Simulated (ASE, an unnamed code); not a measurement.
# Gaps and forces of AlN(110) slab (350 atoms) up the ladder of functionals

What does exact exchange change in AlN(110) slab (350 atoms)?

Program: the unnamed code. Level of theory: Kohn-Sham DFT, PBE, PAW (set soft_2), plane waves. Results are calculated unless marked as measured.

### Step 1. Set-up

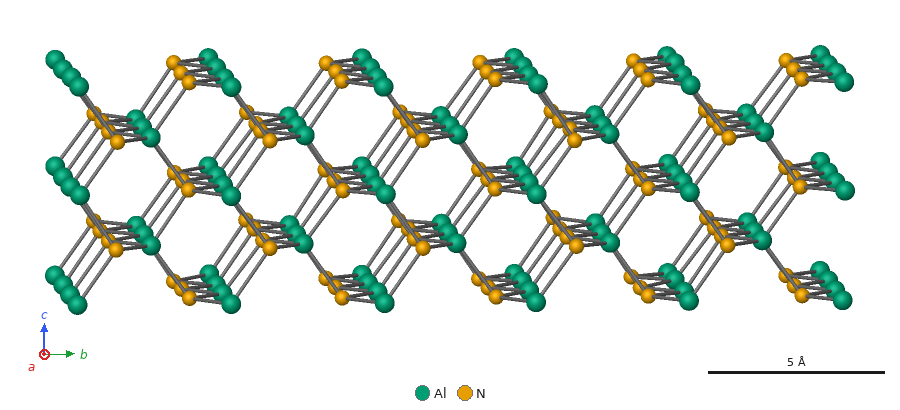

The cell as given, in part (aluminium teal, nitrogen orange). Drawn is a slice 12 Å thick, seen along the normal of the bc plane.

The cell holds 350 atoms: 175 Al and 175 N. Its edges and angles: a = 21.680 Å, b = 21.900 Å, c = 16.194 Å, α = 90.0°, β = 90.0°, γ = 90.0°. It derives from AlN (zinc-blende). Zinc-blende AlN (a = 4.38 Å), (110) slab of 5 repeat layers, 7 x 5 surface cells, 10 Å of vacuum; atoms within 2.32 Å of the bottom held; not relaxed, displaced by a Gaussian of 0.02 Å. Vacuum lies along c.

Before any run, some limits are plain. Beside vacuum, support functions can miss their usual error bounds without a warning. The main run has no spin polarisation, so any moments at edges, vacancies or dangling bonds can't form in it. Only the Γ point is sampled, in a cell whose shortest periodic width is 22 Å.

### Step 2. Plane-wave single point

The first run fixes the reference, at a cutoff of 420 eV.

input.yaml

```yaml
crystal:
  lattice:
    - [21.67989, 0.0, 0.0]
    - [0.0, 21.9, 0.0]
    - [0.0, 0.0, 16.19426]
  atoms:
    - { symbol: Al, position: [7.0e-05, 0.00129, 0.30818] }
    - { symbol: "N", position: [0.92751, 0.15162, 0.30949] }
    - { symbol: Al, position: [0.92981, 0.10031, 0.40389] }
    - { symbol: "N", position: [0.00088, 0.04987, 0.40406] }
    - { symbol: Al, position: [0.00073, 0.99917, 0.49799] }
    - { symbol: "N", position: [0.92865, 0.14957, 0.49959] }
    - { symbol: Al, position: [0.92827, 0.099, 0.59575] }
    - { symbol: "N", position: [0.00049, 0.05113, 0.59542] }
    - { symbol: Al, position: [0.99879, 0.99897, 0.69268] }
    - { symbol: "N", position: [0.92837, 0.15066, 0.69104] }
    - { symbol: Al, position: [0.14246, 0.00114, 0.30704] }
    - { symbol: "N", position: [0.07122, 0.14877, 0.30924] }
    - { symbol: Al, position: [0.07164, 0.09998, 0.4022] }
    - { symbol: "N", position: [0.14279, 0.05078, 0.40502] }
    - { symbol: Al, position: [0.14276, 0.00167, 0.50078] }
    - { symbol: "N", position: [0.07176, 0.1509, 0.50014] }
    - { symbol: Al, position: [0.06911, 0.10105, 0.59569] }
    - { symbol: "N", position: [0.14233, 0.05002, 0.59699] }
    - { symbol: Al, position: [0.14219, 0.99981, 0.69348] }
    - { symbol: "N", position: [0.0729, 0.15077, 0.69131] }
    - { symbol: Al, position: [0.00014, 0.20127, 0.30843] }
    - { symbol: "N", position: [0.9304, 0.35077, 0.30583] }
    - { symbol: Al, position: [0.92918, 0.30044, 0.40333] }
    - { symbol: "N", position: [0.9992, 0.2496, 0.40371] }
    - { symbol: Al, position: [0.00099, 0.20119, 0.50239] }
    - { symbol: "N", position: [0.92907, 0.35156, 0.49863] }
    - { symbol: Al, position: [0.93016, 0.30094, 0.59308] }
    - { symbol: "N", position: [0.00084, 0.25017, 0.59565] }
    - { symbol: Al, position: [0.00191, 0.19951, 0.69248] }
    - { symbol: "N", position: [0.93082, 0.35031, 0.68985] }
    - { symbol: Al, position: [0.28577, 0.99965, 0.30914] }
    - { symbol: "N", position: [0.21344, 0.15106, 0.30921] }
    [... 312 atom lines left out ...]
    - { symbol: Al, position: [0.85754, 0.79965, 0.50037] }
    - { symbol: "N", position: [0.78617, 0.95067, 0.50071] }
    - { symbol: Al, position: [0.78718, 0.89973, 0.59775] }
    - { symbol: "N", position: [0.85798, 0.85012, 0.59645] }
    - { symbol: Al, position: [0.85773, 0.79999, 0.69197] }
    - { symbol: "N", position: [0.78639, 0.94924, 0.69163] }
kpoints:
  mp_grid: { grid: [1, 1, 1] }
hamiltonian:
  xc: pbe
scf:
  occupations: { method: fixed }
output:
  forces: true
  populations: true
  dos:
    method: { smearing: { sigma: 0.08 } }
    de: 0.1
    projected: { site_lists: { Al: [Al], "N": ["N"] } }
  eigenvalues: true
  write_density: true
  write_potential: true
  volumetric_format: npy
```

Launch:

```console
$ dft run input.yaml --threads 32 --pin off --max-ram 143360MiB --backend cuda --events-out ev --progress --plain --runs-dir out
```

Numbers of over 12 decimals in the logs are rounded to 6 here.

Log:

```text
Engine: dft, aarch64-unknown-linux-gnu
Pseudopotentials: kind: paw
Pseudopotential: Al, paw, valence charge 3, recommended cutoff 420 eV (normal), Al.paw
Pseudopotential: N, paw, valence charge 5, recommended cutoff 420 eV (normal), N.paw
[... 5 lines on functional and potentials left out ...]
device memory: the entry about to start is reckoned to put 21.4 GiB on a device that reports 182.5 GiB free
GPU FFT provider: cuFFT
GPU libraries: cuBLAS 13.8.1, cuFFT 12.4.0, cuSOLVER 12.3.2
GPU matrix products: emulated (plane waves: as basis.precision tells), large ones in fixed point in workspaces of 1.00 GiB
Crystal: 350 atoms, lattice volume = 7688.866 Å³
Basis set: ecut = 420 eV, 150303 PW (Γ), exchange–correlation on 300×300×240 points (8 copies of the dense FFT grid, shifted against one another)
Bands: 1050, of which v1, the nominal top of the filled ones, is band 700 counted from 1 (699 counted from 0)
Symmetry: 1 space group operations
Space group: P1 (ITA 1), of the structure as read, at distance tolerance 2.0e-4 Å
k-points: 1
[... 5 lines on functional and potentials left out ...]
Initial density: superposition of atomic densities (neutral atoms: chi_scale 0, normalization atom), corrected by the library's trained network
Initial wavefunctions: pseudopotential atomic-orbital guess
GPU buffer pool allocated for 2700000 grid points (all kernels)
GPU transforms: local potential and band sums: pruned to the plane-wave sphere, on 150×150×120
Functional: x = pbe(κ = 0.804, μ = 0.219515), c = pbe(β = 0.066725)
SCF iter   1: F=—  HF=-161567.365652 eV  |F-HF|=—  |Δ(HF+E_count)|=         —  Δρ=2.91e-3  dr2=5.77e-1  ethr=1.77e-3  ⟨swp⟩=6.0  Hψ=4421  notcnv=0  defer=345
preconditioner: auto → Resta (q_TF=auto, 2.054 Å⁻¹)  ε∞=3.0  [insulator: Δε(μ)=1.087 eV  Ē_g=11.169 eV  n_scr=1126 (ndim 8)  ℏωp=15.8 eV  f_vac=0.403  ε∞_Penn≈3.0  vacuum switching on, ρ_ref=9.0e-3 e/Å³]
SCF iter   2: F=—  HF=-161567.338905 eV  |F-HF|=—  |Δ(HF+E_count)|=   2.67e-2  Δρ=1.42e-3  dr2=9.51e-2  ethr=4.12e-5  ⟨swp⟩=4.0  Hψ=1912  notcnv=0  defer=348
SCF iter   3: F=—  HF=-161567.357965 eV  |F-HF|=—  |Δ(HF+E_count)|=   1.91e-2  Δρ=6.25e-4  dr2=3.33e-2  ethr=6.80e-6  ⟨swp⟩=3.0  Hψ=1287  notcnv=0  defer=348
SCF iter   4: F=—  HF=-161567.356414 eV  |F-HF|=—  |Δ(HF+E_count)|=   1.55e-3  Δρ=1.77e-4  dr2=3.02e-3  ethr=2.38e-6  ⟨swp⟩=2.0  Hψ=1274  notcnv=0  defer=348
SCF iter   5: F=—  HF=-161567.359959 eV  |F-HF|=—  |Δ(HF+E_count)|=   3.55e-3  Δρ=1.01e-4  dr2=9.34e-4  ethr=2.16e-7  ⟨swp⟩=2.0  Hψ=1367  notcnv=0  defer=348
SCF iter   6: F=—  HF=-161567.360034 eV  |F-HF|=—  |Δ(HF+E_count)|=   7.45e-5  Δρ=3.31e-5  dr2=7.21e-5  ethr=6.67e-8  ⟨swp⟩=2.0  Hψ=1370  notcnv=0  defer=347
SCF iter   7: F=—  HF=-161567.359895 eV  |F-HF|=—  |Δ(HF+E_count)|=   1.38e-4  Δρ=2.15e-5  dr2=4.31e-5  ethr=5.15e-9  ⟨swp⟩=2.0  Hψ=1750  notcnv=0  defer=347
SCF iter   8: F=—  HF=-161567.359895 eV  |F-HF|=—  |Δ(HF+E_count)|=   5.85e-7  Δρ=4.40e-6  dr2=1.43e-6  ethr=3.08e-9  ⟨swp⟩=2.0  Hψ=1298  notcnv=0  defer=347
SCF iter   9: F=—  HF=-161567.359896 eV  |F-HF|=—  |Δ(HF+E_count)|=   1.01e-6  Δρ=2.27e-6  dr2=3.83e-7  ethr=1.02e-10  ⟨swp⟩=2.0  Hψ=1367  notcnv=0  defer=347
SCF iter  10: F=-161567.359896 eV  HF=-161567.359896 eV  |F-HF|=8.91e-9  |Δ(HF+E_count)|=   2.78e-7  Δρ=1.01e-6  dr2=8.25e-8  ethr=7.14e-12  ⟨swp⟩=34.0  Hψ=12696  notcnv=0
SCF 1 converged in 10 iterations: F = -161567.359896 eV  dr2 = 8.25e-8
  greatest PAW one-centre occupation: 0.793 electrons in one spin orbital (limit 2), on the N atom at site 149 (counted from 0), in its partial waves of l = 0
WARN: The output density's exchange-correlation potential varies sharply where the density is thin. Do not read a vacuum level from v_tot or v_xc, or from such a field of the output density. On a cell that repeats whose density bears no net charge and no dipole along the vacuum's axis use v_es (v_loc + v_h of the components); [...]
SCF converged after 10 iterations
Free energy (F): -161567.359896 eV
Harris-Foulkes:  -161567.359896 eV  (|F-HF|=8.91e-9)
Internal energy: -161567.359896 eV  (E = F + TS)
E sigma→0 (E₀):  -161567.359896 eV
Fermi energy:    1.286691 eV
--- Per-component energies (eV) ---
  E_band       = -5927.873289
  E_kinetic    = 27298.286175
  E_local      = -315988.937902  (includes V_loc(G=0)·N_el)
  E_nonlocal   = 9697.278633
  E_hartree    = 147827.298668
  E_xc         = -17593.377691
  E_vxc        = -18585.987612  (∫ρ·V_xc dr)
  E_paw        = -104087.325810  (= ΣΔE_a)
  E_vpaw       = -4003.118978  (= ΣTr[D̂ρ^β])
  E_aug_tail   = 0.016740  (compensation charges beyond the density's cutoff)
  E_ewald      = 91279.401290
  E_smearing   = -0.000000  (= −TS)
  E_closure    = 0.000000  (closes the sum)
  Σ components = -161567.359896   (vs F -161567.359896, Δ=0.00e0)
--- Forces (eV/Å), atoms counted from 1 ---
[... 350 lines of forces left out ...]
  max |Σ_I F_I| component: 6.85e-4 eV/Å
--- Band table (eV) ---
[... left out ...]
--- Löwdin populations: 350 sites ---
  site symbol       q [e]
[... 350 lines, one an atom, left out ...]
  spilling = 0.009252 (of n_electrons = 1400.000000)
```

Wall time 6.3 s (1 × NVIDIA GB200 with 32 threads of Arm Neoverse V2, shared host); peak memory 2.9 GiB.

In the SCF lines HF is the Harris–Foulkes energy and dr2 the Hartree energy of the density residual, in eV; the loop may stop once dr2 is under the threshold and the program's other checks hold. Hψ counts applications of the Hamiltonian.

That memory is the host's; the program planned up to 21.4 GiB on the GPU. Forces of this run were stored rounded, and per-atom blocks of the log weren't kept.

The program notes that the exchange-correlation potential is rough where the density is thin.

Numbers from this run:

```yaml
free_energy: -161567.3599 eV
free_energy_per_atom: -461.6210 eV/atom
scf_cycles: 10
r_m_s_force_component: 1.053 eV/Å
longest_force: 3.51 eV/Å
fermi_energy: 1.287 eV
spacing_of_highest_filled_and_lowest_empty_level: 1.018 eV
spilling_of_the_projection: 0.009252
```

The r.m.s. force component of 1.1 eV/Å sets the scale for the differences below.

### Step 3. Functional HSE06

HSE06 mixes in a quarter of exact exchange at short range, which counters self-interaction, at a higher cost.

This step: Kohn-Sham DFT, HSE06, PAW (set soft_2), plane waves (unnamed code).

input.yaml, as its differences from that of step 2:

```diff
@@ -10,3 +10,3 @@
 hamiltonian:
-  xc: pbe
+  xc: hse06
 scf:
@@ -21,4 +21 @@
   eigenvalues: true
-  write_density: true
-  write_potential: true
-  volumetric_format: npy
```

Log:

```text
[...]
davidson cushion auto → on  (no smearing: the cushion is to keep the highest requested band from converging to the state above it; pin scf.eigensolver.cushion to override)
[...]
GPU FFT provider: cuFFT
GPU libraries: cuBLAS 13.8.1, cuFFT 12.4.0, cuSOLVER 12.3.2
[...]
Crystal: 350 atoms, lattice volume = 7688.866 Å³
Basis set: ecut = 420 eV, 150303 PW (Γ), exchange–correlation on 300×300×240 points (8 copies of the dense FFT grid, shifted against one another)
Bands: 1050, of which v1, the nominal top of the filled ones, is band 700 counted from 1 (699 counted from 0)
Symmetry: 1 space group operations
[...]
k-points: 1
[...]
GPU buffer pool allocated for 2700000 grid points (all kernels)
[...]
SCF iter   1: F=—  HF=-161566.631846 eV  |F-HF|=—  |Δ(HF+E_count)|=         —  Δρ=2.97e-3  dr2=6.37e-1  ethr=1.77e-3  ⟨swp⟩=13.0  Hψ=8123  notcnv=0  reapply=1
[...]
SCF iter   6: F=—  HF=-161566.726614 eV  |F-HF|=—  |Δ(HF+E_count)|=   5.21e-4  Δρ=5.98e-5  dr2=3.48e-4  ethr=8.22e-8  ⟨swp⟩=8.0  Hψ=3346  notcnv=0
SCF iter   7: F=-161566.726786 eV  HF=-161566.726752 eV  |F-HF|=3.34e-5  |Δ(HF+E_count)|=   1.39e-4  Δρ=2.87e-5  dr2=5.68e-5  ethr=2.49e-8  ⟨swp⟩=8.0  Hψ=3214  notcnv=0
SCF 1 stopped early in 7 iterations: F = -161566.726786 eV  dr2 = 5.68e-5
[...]
GPU FFT provider: cuFFT
GPU libraries: cuBLAS 13.8.1, cuFFT 12.4.0, cuSOLVER 12.3.2
[...]
GPU buffer pool allocated for 2700000 grid points (all kernels)
[...]
Exchange kernel: α = 0.2500, screened, ω = 0.2079 Å⁻¹, Wigner–Seitz truncation, v(0) = 1042.8212 eV·Å³, q-mesh 1×1×1, nearest image of the exchange supercell L = 16.19 Å, pair-density grid 108×108×80, without the augmentation charges, whose exchange is taken in its separable form (sized by the pseudopotential files, [...]
Frozen-core exchange: fock
SCF iter   1: F=—  HF=-161627.278198 eV  |F-HF|=—  |Δ(HF+E_count)|=         —  Δρ=4.93e-3  dr2=2.69e0  ethr=4.06e-8  ⟨swp⟩=17.0  Hψ=11109  notcnv=0  reapply=2
[...]
SCF iter   7: F=—  HF=-161627.051383 eV  |F-HF|=—  |Δ(HF+E_count)|=   9.14e-3  Δρ=1.12e-4  dr2=1.23e-3  ethr=4.06e-8  ⟨swp⟩=7.0  Hψ=4487  notcnv=0  defer=42
SCF iter   8: F=-161627.051097 eV  HF=-161627.051133 eV  |F-HF|=3.62e-5  |Δ(HF+E_count)|=   2.50e-4  Δρ=2.31e-5  dr2=9.90e-5  ethr=4.06e-8  ⟨swp⟩=5.0  Hψ=3013  notcnv=0
SCF 2 stopped early in 8 iterations: F = -161627.051097 eV  dr2 = 9.90e-5
  Residual-converged pass: ⟨swp⟩=4.0  Hψ=3288  notcnv=0  max |occ|·‖R‖ = 4.8e-6 eV (tolerance 6.7e-6 eV)  dr2=9.95e-5  dr2_onsite=2.54e-6  max |Δocc| = 0.0e0
[...]
hybrid outer 1: dexx = +7.367e-1 eV, tail = 4.63e-4 eV
GPU FFT provider: cuFFT
GPU libraries: cuBLAS 13.8.1, cuFFT 12.4.0, cuSOLVER 12.3.2
[...]
GPU buffer pool allocated for 2700000 grid points (all kernels)
[...]
Frozen-core exchange: fock
SCF iter   1: F=—  HF=-161627.048019 eV  |F-HF|=—  |Δ(HF+E_count)|=         —  Δρ=3.02e-5  dr2=9.79e-5  ethr=1.65e-7  ⟨swp⟩=9.0  Hψ=2600  notcnv=0
[...]
SCF iter   5: F=—  HF=-161627.048008 eV  |F-HF|=—  |Δ(HF+E_count)|=   3.89e-7  Δρ=1.60e-6  dr2=3.00e-7  ethr=1.29e-10  ⟨swp⟩=4.0  Hψ=2404  notcnv=0
SCF iter   6: F=-161627.048007 eV  HF=-161627.048007 eV  |F-HF|=1.37e-8  |Δ(HF+E_count)|=   5.44e-8  Δρ=4.14e-7  dr2=4.62e-8  ethr=1.88e-11  ⟨swp⟩=4.0  Hψ=2889  notcnv=0
SCF 3 converged in 6 iterations: F = -161627.048007 eV  dr2 = 4.62e-8
[...]
hybrid outer 2: dexx = +8.004e-6 eV, tail = 1.20e-7 eV, Δε = 2.22e-3 eV (about 4.42e-5 eV left of the loop's levels), ΔF = 3.82e-3 eV/Å (tail 3.62e-4)
hybrid SCF converged: 2 outer / 14 inner (+7 warm-up), last move |dexx| = 8.00e-6 eV, tail = 1.20e-7 eV
Stability not checked: this state was not tested for a lower state beside it, because the functional holds exact exchange (a hybrid, or Hartree-Fock), whose exchange loop this test does not read (fock_operator; see scf.lower_state_search)
Free energy (F): -161627.048008 eV
Frozen-core exchange: fock
[...]
Internal energy: -161627.048008 eV  (E = F + TS)
E sigma→0 (E₀):  -161627.048008 eV
Fermi energy:    0.553582 eV
[...]
Σ components = -161627.048008   (vs F -161627.048008, Δ=5.82e-11)
--- Forces (eV/Å), atoms counted from 1 ---
[... 350 lines of forces left out ...]
  max |Σ_I F_I| component: 1.49e-3 eV/Å
--- Band table (eV) ---
[... left out ...]
--- Löwdin populations: 350 sites ---
  site symbol       q [e]
[... 350 lines, one an atom, left out ...]
  spilling = 0.010031 (of n_electrons = 1400.000000)
```

Run time: 61 s. Hardware: 1 × NVIDIA GB200 with 32 threads; peak memory 9.6 GiB; 3.1 min of CPU time.

That memory is the host's; the program planned up to 31.1 GiB on the GPU.

Forces differ from the reference by 184 meV/Å r.m.s., 17 % of their size; the gap by +1.1 eV. It took 61 s and 21 cycles; the reference's time can't be set against it, since the two runs asked for unlike analyses.

Read from the output:

| Property | Result |
| --- | --- |
| free energy | -161627.0480 eV |
| free energy per atom | -461.7916 eV/atom |
| SCF cycles | 21 |
| r.m.s. force component | 1.212 eV/Å |
| longest force | 4.169 eV/Å |
| Fermi energy | 0.5536 eV |
| gap (highest filled to lowest empty level) | 2.072 eV |
| spilling of the projection | 0.01003 |

Length of the force by element and coordination:

| element | coordination | atoms | mean length of the force (eV/Å) | spread | least | most |
| --- | --- | --- | --- | --- | --- | --- |
| Al | all | 175 | 2.08 | 1.29 | 0.255 | 4.17 |
| Al | 3 | 70 | 3.59 | 0.256 | 3.02 | 4.17 |
| Al | 4 | 105 | 1.07 | 0.447 | 0.255 | 2.34 |
| N | all | 175 | 1.50 | 0.754 | 0.269 | 3.05 |
| N | 3 | 70 | 2.29 | 0.381 | 1.55 | 3.05 |
| N | 4 | 105 | 0.968 | 0.387 | 0.269 | 1.96 |

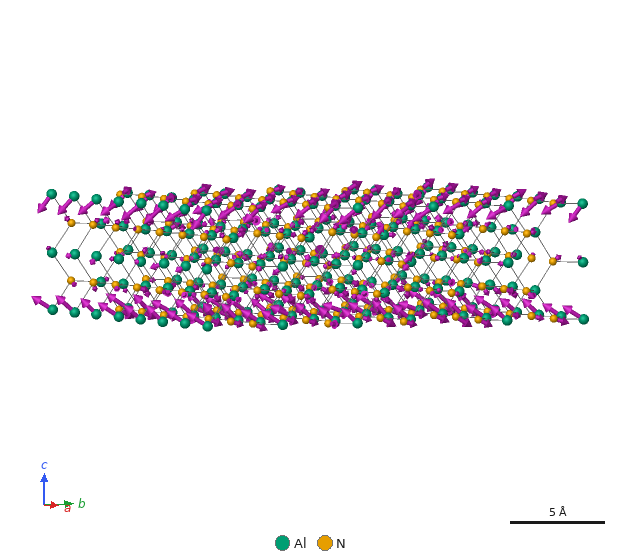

Forces as arrows; the longest in the cell is 4.17 eV/Å. Some periodic images of atoms are drawn too.

Löwdin charges by element and coordination (they lack the spilled electrons, 0.040 e an atom on average):

| element | coordination | atoms | mean charge (e) | spread | least | most |
| --- | --- | --- | --- | --- | --- | --- |
| Al | all | 175 | 1.12 | 0.0254 | 1.09 | 1.17 |
| Al | 3 | 70 | 1.15 | 0.0084 | 1.13 | 1.17 |
| Al | 4 | 105 | 1.10 | 0.011 | 1.09 | 1.13 |
| N | all | 175 | -1.04 | 0.016 | -1.07 | -1.00 |
| N | 3 | 70 | -1.02 | 0.0082 | -1.04 | -1.00 |
| N | 4 | 105 | -1.05 | 0.007 | -1.07 | -1.04 |

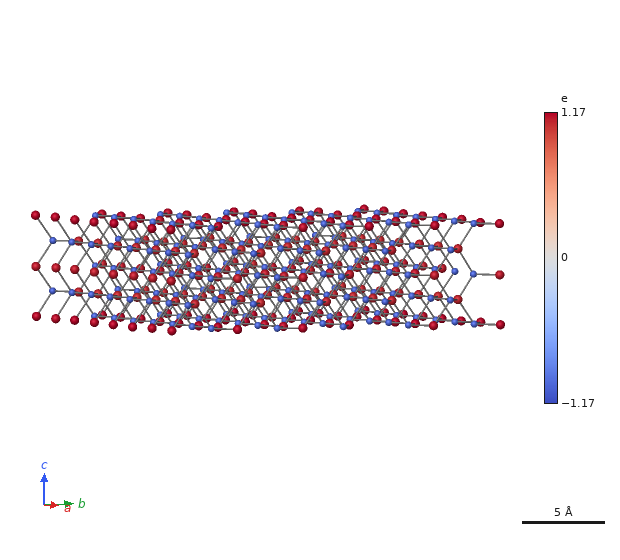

Atoms coloured by Löwdin charge. Some periodic images of atoms are drawn too.

Density of states as counts of states in windows of 1 eV (from the Fermi level), total and some projections:

| from (eV) | to (eV) | total | N p | Al p | Al s | N s |
| --- | --- | --- | --- | --- | --- | --- |
| -18 | -17 | 0.4 | 0.0 | 0.0 | 0.1 | 0.2 |
| -17 | -16 | 39.2 | 0.3 | 9.7 | 8.5 | 20.6 |
| -16 | -15 | 98.0 | 0.8 | 26.1 | 10.6 | 60.0 |
| -15 | -14 | 127.7 | 1.0 | 30.2 | 8.9 | 87.1 |
| -14 | -13 | 84.8 | 0.8 | 19.7 | 3.6 | 60.2 |
| -13 | -7 | 0.0 | 0.0 | 0.0 | 0.0 | 0.0 |
| -7 | -6 | 43.7 | 26.5 | 9.3 | 6.8 | 0.9 |
| -6 | -5 | 172.2 | 113.4 | 24.1 | 28.0 | 5.8 |
| -5 | -4 | 98.3 | 65.1 | 14.4 | 12.8 | 5.3 |
| -4 | -3 | 149.7 | 108.4 | 23.2 | 12.1 | 4.6 |
| -3 | -2 | 226.8 | 178.5 | 36.1 | 7.8 | 2.0 |
| -2 | -1 | 198.8 | 167.3 | 24.0 | 3.0 | 1.5 |
| -1 | 0 | 153.4 | 137.7 | 9.1 | 0.6 | 2.2 |
| 0 | 1 | 6.9 | 6.4 | 0.2 | 0.0 | 0.1 |
| 1 | 2 | 0.0 | 0.0 | 0.0 | 0.0 | 0.0 |
| 2 | 3 | 24.1 | 5.5 | 10.6 | 5.2 | 2.0 |
| 3 | 4 | 102.5 | 17.1 | 58.9 | 20.0 | 3.6 |
| 4 | 5 | 27.6 | 2.0 | 15.6 | 3.7 | 1.8 |

The curve was stored every 0.100 eV, coarse against its broadening of 0.08 eV, so these counts are rough.

With fixed occupations the program's Fermi level is the highest filled level; weight inside the gap is the broadening of levels at its edges.

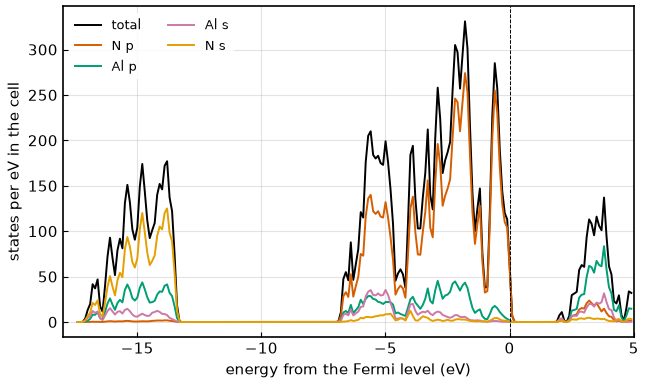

Total and projected density of states, with the broadening of the input.

Not all projections were asked for or kept, so they needn't add up to the total.

The levels nearest the highest filled one (over half full), pooled over k-points and spins:

| level less the highest filled one (eV) | occupation |
| --- | --- |
| -0.0777 | 2 |
| -0.064 | 2 |
| -0.0428 | 2 |
| -0.0386 | 2 |
| -0.0312 | 2 |
| 0 | 2 |
| 2.07 | 0 |
| 2.50 | 0 |
| 2.52 | 0 |
| 2.60 | 0 |
| 2.66 | 0 |
| 2.73 | 0 |

(Continued in part 2 of 3.)

[Logs are printed without paths, hosts, clocks, repeated set-up lines and the standing remarks that a program may print on its own settings, such as how far it seeks lower states.]

[Hosts, paths, dates, database ids (printed as entryN), source tags and the programs' standing remarks are cut or masked in the printed files.]
